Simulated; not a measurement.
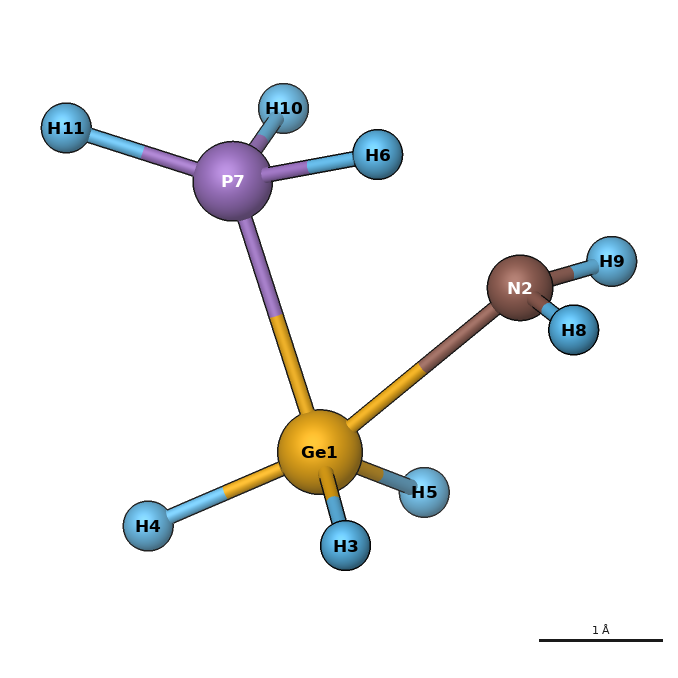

Figure made from data computed with an electronic-structure code.

Atoms carry their numbers in the input. Geometry: start.

List the bonds and their lengths.

| bond | length (Å) |
| --- | --- |
| Ge1–N2 | 2.223 |
| Ge1–H3 | 1.547 |
| Ge1–H4 | 1.594 |
| Ge1–H5 | 1.546 |
| Ge1–P7 | 2.338 |
| N2–H8 | 1.022 |
| N2–H9 | 1.022 |
| H6–P7 | 1.431 |
| P7–H10 | 1.415 |
| P7–H11 | 1.431 |

Time and hardware: the PBE0-D4/def2-SVP run behind this (11 atoms in its input) took 4 min of wall time on 4 threads of AMD EPYC. The host was shared with other jobs. The program was a development build.
